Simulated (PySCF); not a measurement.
```yaml
atoms:
  - { symbol: C, position_ang: [-1.4061, -0.8671, 0.0166] }
  - { symbol: B, position_ang: [-0.6901, 0.2014, 0.9173] }
  - { symbol: C, position_ang: [-1.2496, 0.5891, 2.3352] }
  - { symbol: C, position_ang: [0.6332, 0.9291, 0.3993] }
  - { symbol: C, position_ang: [1.2048, 0.3707, -0.7935] }
  - { symbol: C, position_ang: [1.6512, -0.1201, -1.8027] }
  - { symbol: C, position_ang: [2.1983, -0.7072, -2.9725] }
  - { symbol: O, position_ang: [3.0582, -1.5523, -3.0038] }
  - { symbol: H, position_ang: [-1.7436, -0.4088, -0.9136] }
  - { symbol: H, position_ang: [-2.2666, -1.3421, 0.4807] }
  - { symbol: H, position_ang: [-0.7113, -1.6495, -0.2880] }
  - { symbol: H, position_ang: [-2.3239, 0.7647, 2.3128] }
  - { symbol: H, position_ang: [-0.7762, 1.4557, 2.7910] }
  - { symbol: H, position_ang: [-1.1056, -0.2512, 3.0157] }
  - { symbol: H, position_ang: [0.3837, 1.9792, 0.2124] }
  - { symbol: H, position_ang: [1.3914, 0.9272, 1.1879] }
  - { symbol: H, position_ang: [1.7452, -0.3069, -3.9047] }
```

Geometry: GFN2-xTB.

The calculation used PySCF 2.14.0, B3LYP/def2-SVPD, SCF density, gas phase.

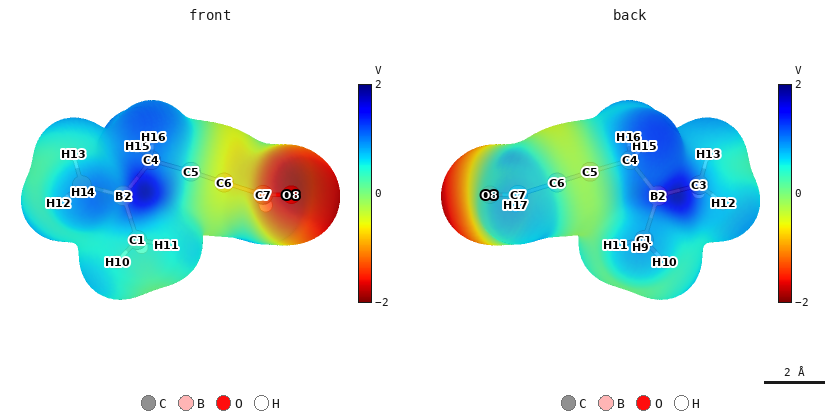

C$_{6}$H$_{9}$BO (SMILES CB(C)CC#CC=O). The molecular electrostatic potential painted on the density surface at 0.002 e/bohr³, seen from the front and from behind; the colour scale runs from red (negative) to blue (positive).

Question: Which sites attract a positive test charge, and which a negative one?

Answer: A positive charge is drawn to the negative regions and a negative charge to the positive ones. The most negative region (about −1.8 V) lies over O8, the most positive (about +1.7 V) over B2. O8 is a likely acceptor of a hydrogen bond.

Cost: the TDDFT B3LYP/def2-SVPD run behind this (17 atoms in its input) took 1.8 min of wall time on one thread of Arm Neoverse N1, with a peak memory of 1 GiB. The host was shared, so the time is rough.
